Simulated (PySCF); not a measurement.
**Run report: C4N2S, frequency calculation**

System: C4N2S.
Method: B3LYP/pcSseg-1 displacements along normal modes, gas phase (PySCF 2.14.0).

The input sets isotopic masses.

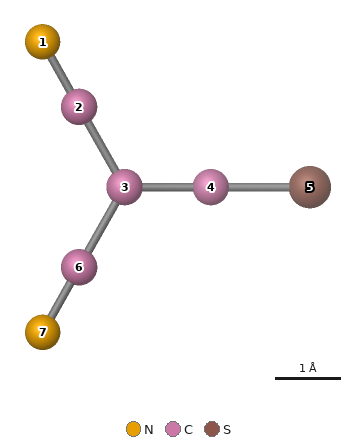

Figure 1. The input geometry (ball-and-stick view, seen on its broad side; atoms are numbered from 1 in the order of the input).

### Input file
```
{"job": {"xc": "B3LYP", "basis": "pcSseg-1", "grid": 2, "temperatures": [100, 500], "kind": "vib", "mass_numbers": [15, 12, 12, 12, 32, 12, 14]}, "charge": 0, "multiplicity": 1}
N     -1.344724     2.224463     0.141011
C     -0.761136     1.228634     0.072956
C     -0.035726     0.002070    -0.011578
C      1.298140     0.028724    -0.145867
S      2.830911     0.059352    -0.300238
C     -0.714307    -1.252590     0.045022
N     -1.259824    -2.271035     0.090383
```

The first line tells a small driver script what to run in PySCF; the rest is the geometry in Å.

Machine: 1 CPU thread, shared host.

Launched with:
```bash
OMP_NUM_THREADS=1 python <driver script> task.json out
```

### The program's output
```
mode    cm-1    km/mol   phi_rrr   E(+)/cm-1  E(-)/cm-1
  1    100.98     0.09      -0.4      18.47      18.59
  2    128.83     7.71       1.2      24.18      24.09
  3    160.70     5.63       0.6      29.86      29.80
  4    371.48     2.02       0.1      67.37      67.34
  5    392.94     5.16      -0.1      70.93      70.93
  6    420.96     0.01      -0.2      76.34      76.36
  7    543.29     0.45       7.6      98.14      97.58
  8    585.47     2.71       0.8     105.45     105.38
  9    598.77     0.80     -19.1     107.10     108.48
 10    624.68     5.31      -0.6     112.30     112.35
 11   1105.30    33.93      92.8     202.31     195.64
 12   1199.53     2.42     -16.3     215.49     216.67
 13   1777.60   475.32    -237.9     312.01     329.12
 14   2300.55    19.17    -552.5     395.04     434.79
 15   2331.51    23.33    -584.4     399.51     441.57
```

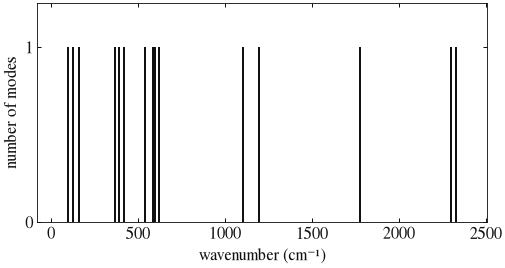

Figure 2. Harmonic vibrational wavenumbers from the force constants; neighbouring modes closer than 10 cm⁻¹ are counted in one stick. 15 modes from 101 to 2332 cm⁻¹, none imaginary.

### Summary

```json
{"quantity": "outcome", "value": "converged"}
{"quantity": "wavenumbers, lowest and highest", "value": "101 and 2332 cm⁻¹"}
{"quantity": "wall time", "value": "6.5 min"}
{"quantity": "peak memory", "value": "0.57 GiB"}
```

Hardware: one thread of Intel Xeon Platinum 8488C. The machine was shared with other jobs.
